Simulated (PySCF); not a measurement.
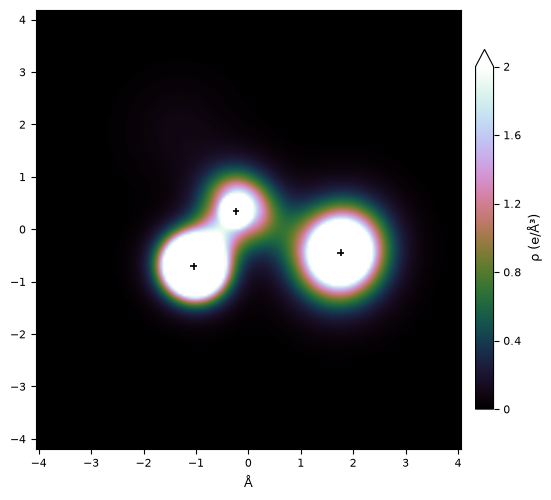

The total electron density on a plane through atoms (crosses mark nuclei in the plane).

Method: DFT single point, gas phase, functional wB97X in PySCF 2.14.0, density-fitted response routines.

Candidates:
A. CHAuO2 (charge +1, doublet)
B. CBrF2···Br (charge −1, doublet)
C. AlH4O4 (charge −1)

Which system is this?

Answer. Candidate B: CBrF2···Br on the plane of atoms F1, C2 and Br4, which holds F, C and Br. C–F (1.33 Å): ρ at the midpoint is about 2.4 e/Å³. C–Br (2.15 Å): ρ at the midpoint is about 0.74 e/Å³.

Run times: 3 timed runs behind this (inputs of 5 to 9 atoms) took 5.7 to 43 s of wall time each, on one thread of Arm Neoverse V1 or Arm Neoverse V2. The hosts were shared with other jobs, which can slow a run.
